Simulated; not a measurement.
# Calculations on AlH₂OF

## 1. Relaxation

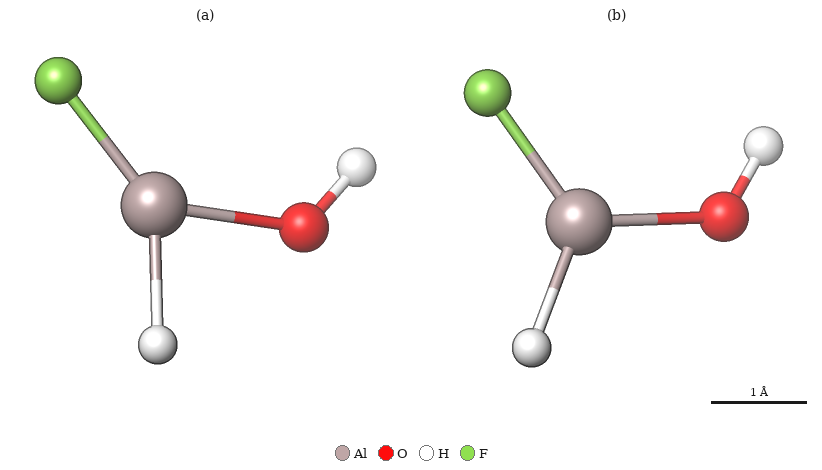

The structure of AlH2OF before (left) and after (right) a relaxation, at one scale.

The picture is a ball-and-stick view, seen at a tilt.

The run was meant to prepare an end point of a later path (reaction) calculation, from a guessed geometry; whether the relaxed structure still is that end point isn't judged here.

These are results of an electronic-structure code, RKS PBE0/def2-SVP, not measurements. (no spin polarisation; force threshold 0.03 eV/Å; at most 50 steps)

What changed between the two?

Answer. The energy falls by 54.0 kJ/mol in 5 geometry steps. Largest force component: 1.4 eV/Å at the start, 0.011 eV/Å at the end. The largest move after the best rigid fit is that of an H atom, 0.44 Å. Largest moves by element: H 0.44 Å, F 0.24 Å, Al 0.23 Å, O 0.17 Å. Among the contacts that change: Al–O 1.723 → 1.689 Å, Al–H 1.541 → 1.566 Å, Al–F 1.655 → 1.664 Å. Among the angles between lasting bonds that change: O–Al–H 87.9° → 119.9°, H–Al–F 139.7° → 120.3°, O–Al–F 132.4° → 119.8°.

## 2. Relaxation

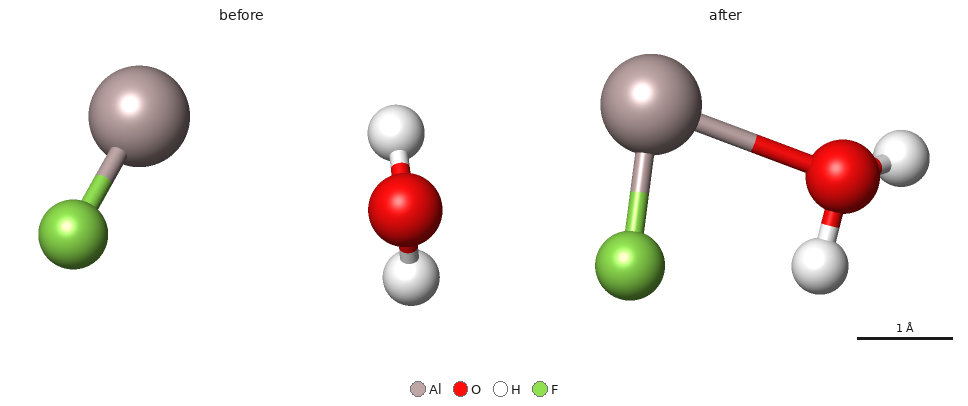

The structure of AlH₂OF before (left) and after (right) a relaxation, at one scale.

A ball-and-stick model, seen at a tilt.

The run was meant to prepare an end point of a later path (reaction) calculation, from a guessed geometry; whether the relaxed structure still is that end point isn't judged here.

Method: RKS PBE0/def2-SVP. (no spin polarisation; force threshold 0.03 eV/Å; at most 50 steps)

**What changed between the two?**

The largest moves after the best rigid fit, 0.97 Å, are those of H and F atoms. By element the largest moves are H 0.97 Å, F 0.96 Å, O 0.61 Å, Al 0.40 Å. Some distances before and after: Al–O 2.969 → 2.177 Å, Al–F 1.678 → 1.718 Å, H–O 0.983 → 0.966 Å, H–O 0.965 → 0.972 Å. New bonds form, among them: Al–O (2.97 → 2.18 Å). Among the angles between lasting bonds that change: H–O–H 103.4° → 108.7°. Over 14 accepted moves (15 points after the start) the energy falls by 8.92 kcal/mol. Largest force component: 0.77 eV/Å at the start, 0.0089 eV/Å at the end. The line search rejected the trial step at point 8 of the run, counted from 0. Cost: 23 s on 1 thread of Intel(R) Xeon(R) Platinum 8259CL CPU @ 2.50GHz (Skylake/Cascade Lake) (shared host), peak memory 0.14 GiB.

Limits of the set-up: the start holds two separate molecules, 2.8 Å apart at their closest, whose relative position is a soft coordinate and is computed without a dispersion correction.

## 3. Path

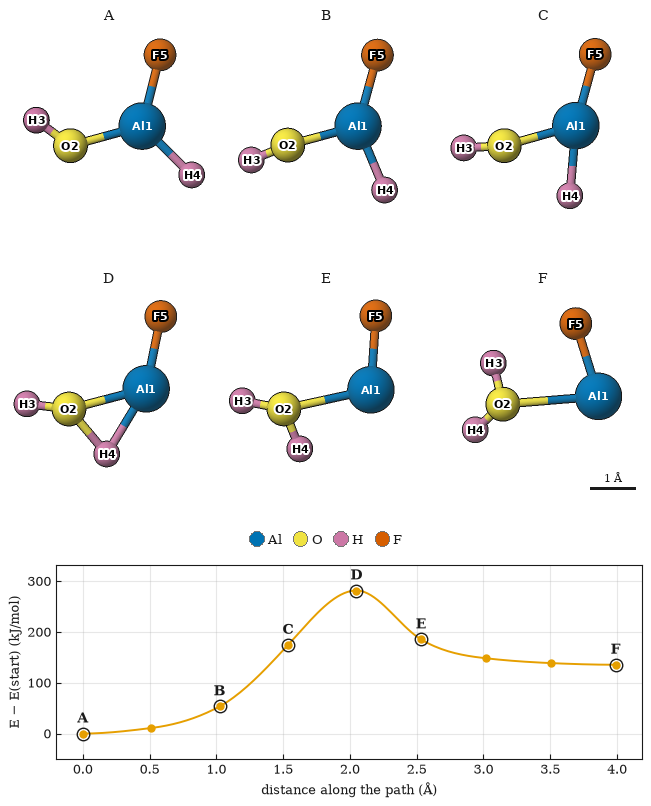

A nudged-elastic-band calculation for AlH$_{2}$OF. Images are numbered from 0 (start) to 8 (end). Frames A to F are images 0, 2, 3, 4, 5, 8. The picture is a ball-and-stick view, seen face on.

These are results of RKS PBE0/def2-SVP, not measurements.

Input
```yaml
crystal:
  periodic: [false, false, false]
  atoms:
    - { symbol: Al, position_ang: [0.489972, -0.007231, 0.063972] }
    - { symbol: O, position_ang: [0.704408, -0.156714, 1.732543] }
    - { symbol: H, position_ang: [0.028567, -0.241279, 2.40608] }
    - { symbol: H, position_ang: [1.736918, 0.11511, -0.874902] }
    - { symbol: F, position_ang: [-1.046265, 0.008714, -0.575293] }
basis:
  gaussian: { orbitals: def2-SVP }
hamiltonian:
  xc: pbe0
neb:
  order_check: false
  images: 7
  f_tol: 0.05
  max_iterations: 60
  final_atoms:
    - { symbol: Al, position_ang: [-0.13997753, 0.54337219, -0.82390788] }
    - { symbol: O, position_ang: [1.05441491, 0.11631514, 0.94517559] }
    - { symbol: H, position_ang: [0.38448795, -0.41654531, 1.40561011] }
    - { symbol: H, position_ang: [1.90551621, -0.33558112, 1.00547284] }
    - { symbol: F, position_ang: [-1.29084155, -0.1889609, 0.22004934] }
  initial_path:
    images:
      - { positions_ang: [[0.489972, -0.007231, 0.063972], [0.704408, -0.156714, 1.732543], [0.028567, -0.241279, 2.40608], [1.736918, 0.11511, -0.874902], [-1.046265, 0.008714, -0.575293]] }
      - { positions_ang: [[0.36751844, -0.00430242, 0.04807077], [0.84662947, -0.12062812, 1.67857736], [0.1111322, -0.24914368, 2.268892], [1.73919379, 0.07875097, -0.60119465], [-1.1508739, 0.01392325, -0.64194549]] }
      - { positions_ang: [[0.24506488, -0.00137384, 0.03216954], [0.98885094, -0.08454225, 1.62461173], [0.1936974, -0.25700835, 2.13170401], [1.74146959, 0.04239194, -0.3274873], [-1.2554828, 0.0191325, -0.70859798]] }
      - { positions_ang: [[0.12261132, 0.00155474, 0.01626831], [1.13107241, -0.04845637, 1.57064609], [0.2762626, -0.26487303, 1.99451601], [1.74374538, 0.00603291, -0.05377995], [-1.36009171, 0.02434175, -0.77525047]] }
      - { positions_ang: [[0.00015776, 0.00448332, 0.00036708], [1.27329388, -0.0123705, 1.51668045], [0.3588278, -0.27273771, 1.85732801], [1.74602117, -0.03032612, 0.21992741], [-1.46470061, 0.029551, -0.84190296]] }
      - { positions_ang: [[-0.03487606, 0.13920554, -0.20570166], [1.21857413, 0.01980091, 1.37380424], [0.36524284, -0.30868961, 1.74439854], [1.78589493, -0.10663987, 0.41631376], [-1.42123584, -0.02507697, -0.57641488]] }
      - { positions_ang: [[-0.06990988, 0.27392776, -0.4117704], [1.16385439, 0.05197232, 1.23092802], [0.37165787, -0.34464151, 1.63146906], [1.82576869, -0.18295362, 0.61270012], [-1.37777108, -0.07970495, -0.31092681]] }
      - { positions_ang: [[-0.1049437, 0.40864998, -0.61783914], [1.10913465, 0.08414373, 1.08805181], [0.37807291, -0.38059341, 1.51853959], [1.86564245, -0.25926737, 0.80908648], [-1.33430631, -0.13433292, -0.04543874]] }
      - { positions_ang: [[-0.13997753, 0.54337219, -0.82390788], [1.05441491, 0.11631514, 0.94517559], [0.38448795, -0.41654531, 1.40561011], [1.90551621, -0.33558112, 1.00547284], [-1.29084155, -0.1889609, 0.22004934]] }
```

Run as
```bash
dft run input.yaml --threads 1 --pin off --max-ram 2048MiB --backend cpu --events-out ev --progress --plain --runs-dir out
```

**Describe the mechanism and the energy profile.**

A hydrogen atom shifts from one atom to another. Breaking: Al1–H4 (1.57 → 1.71 at the top → 2.88 Å). Forming: O2–H4 (2.82 → 1.35 at the top → 0.97 Å). The highest point, image 4, lies 281.5 kJ/mol above the start and 146.1 kJ/mol above the end; the end is at +135.4 kJ/mol relative to the start. The band converged in 17 iterations. The largest component of the band force went from 21 to 0.045 eV/Å. The climbing image converged on the top of the path. Its vibrational analysis gives one imaginary mode (1447i cm⁻¹), as a transition state must have.

The run took 2.5 min on 1 thread of Intel(R) Xeon(R) Platinum 8259CL CPU @ 2.50GHz (Skylake/Cascade Lake) (shared host), peak memory 0.13 GiB.
